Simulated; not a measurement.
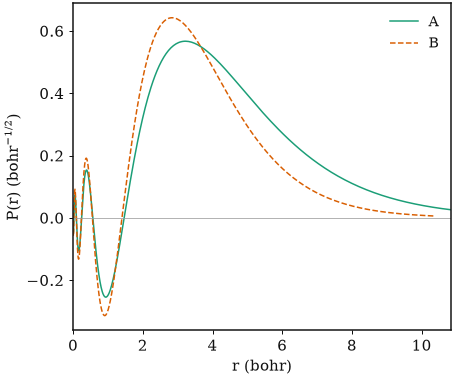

Two nuclei with the same 70 electrons, [Xe] 4f14 6s2, were computed: Lu⁺; Yb. The calculation used the in-house radial solver at this level: scalar-relativistic Kohn-Sham, LDA (Slater exchange, Perdew-Wang correlation), spin-polarised, spherical densities, finite nucleus.

The plot shows P(r) = r R(r) of the 6s up orbital in both runs (large components where relativistic).

**Assign A and B.**

A is Yb (⟨r⟩ = 3.87 bohr, eigenvalue −4.08 eV); B is Lu⁺ (⟨r⟩ = 3.24 bohr, eigenvalue −11.3 eV). The larger nuclear charge pulls the orbital in.

Of two timed runs behind this, the shorter took 8.1 s of wall time and the longer 14 s, on one thread (processor not recorded).
